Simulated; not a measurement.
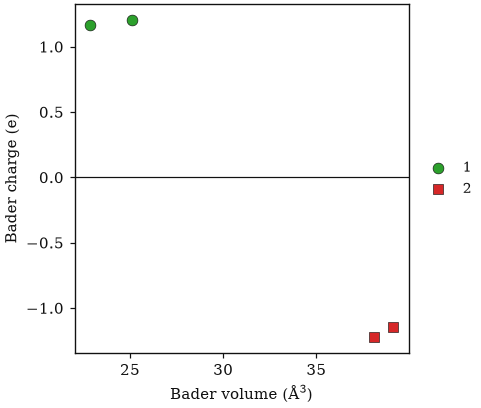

Bader charges of the atoms (positive: electrons lost), against the volumes of their basins.

Calculation on CmBi, space group P1, 4 atoms in the cell; a = 7.59 Å, b = 4.56 Å, c = 4.43 Å, α = 59.56°, β = 73.38°, γ = 89.12°.

Level of theory: DFT with PBE, PAW plane waves, spin-polarised, 3×5×5 k mesh, 420 eV cutoff, cold smearing of 0.13 eV.

### Which number is which element?

1 is Cm; 2 is Bi. The Bader charges are Cm +1.18 e and Bi from −1.22 to −1.15 e.

The run may have settled in a state above the lowest, so this need not be the ground state. The atoms aren't at rest in this cell (largest force 4.8 eV/Å), so the relaxed material can differ. The cell is at 11 GPa in this functional. Spin-orbit coupling is left out, which matters for Cm and Bi.

Timing: the run behind this (4 atoms in its input) took 82 s of wall time on one thread (processor not recorded). The program was a development build.
